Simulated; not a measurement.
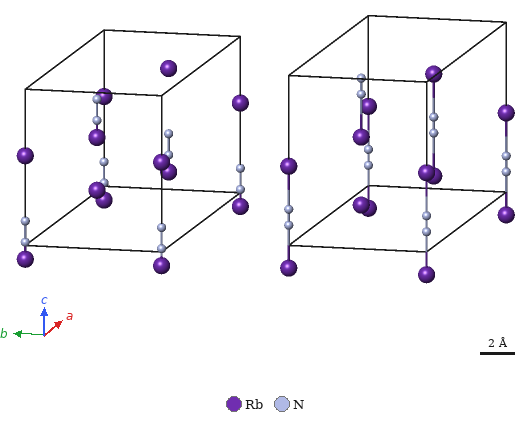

Two geometries of a crystal of RbN (a generated structure, set up in R3m) (coarse preliminary run), drawn at one scale. One is the start of a relaxation, the other its converged end. Style: ball-and-stick. Shown: the conventional cell (3 times the calculation's cell), from a free direction. Lengths and directions refer to the drawn axes.

All numbers below come from an electronic-structure code, DFT PBE, scalar-relativistic, plane waves, PAW. Settings: plane-wave cutoff 420 eV; k-point mesh 3 × 3 × 3; occupations gaussian; smearing width 0.1 eV; collinear spin; cell and atoms relaxed; force threshold 0.04 eV/Å; at most 70 steps.

Which of the two is the end point?

The right one is the relaxed one. The energy falls by 25.834 eV per cell of the calculation in 13 accepted moves (14 points after the start). Largest force component: 75 eV/Å at the start, 0.021 eV/Å at the end. The pressure goes from 21.15 to 0.13 GPa. At 1 point the geometry stayed and the basis and grid were re-selected for the new cell (energy shift of 26.1 meV per cell of the calculation at most each time). The largest move relative to the cell is that of a Rb atom, 1.29 Å along −c. Largest moves by element: Rb 1.29 Å, N 1.17 Å. The volume changes by +11.2 %, with a = b 8.184 → 8.276 Å (+1.1 %), c 11.008 → 11.970 Å (+8.7 %). Among the contacts that change: N–Rb 1.204 → 3.029 Å, N–Rb 4.596 → 3.029 Å, N–Rb 2.693 → 4.152 Å, N–N 1.488 → 1.123 Å. New bonds form, among them: N–Rb (4.60 → 3.03 Å). Bonds break, among them: N–Rb (2.69 → 4.15 Å). The space group (tolerance 0.01 Å) goes from R3m (No. 160) to R-3m (No. 166). The program noted that the starting moments weren't kept.

Timing: the PBE cell relaxation behind this (4 atoms in its input) needed 3.5 min on one thread of Arm Neoverse N1, with a peak memory of 0.4 GiB. The command was `dft run input.yaml --threads 1 --pin off --max-ram 2560MiB --backend cpu --events-out ev --progress --plain --runs-dir out`. The host was shared, so the time is rough. The program was a development build.
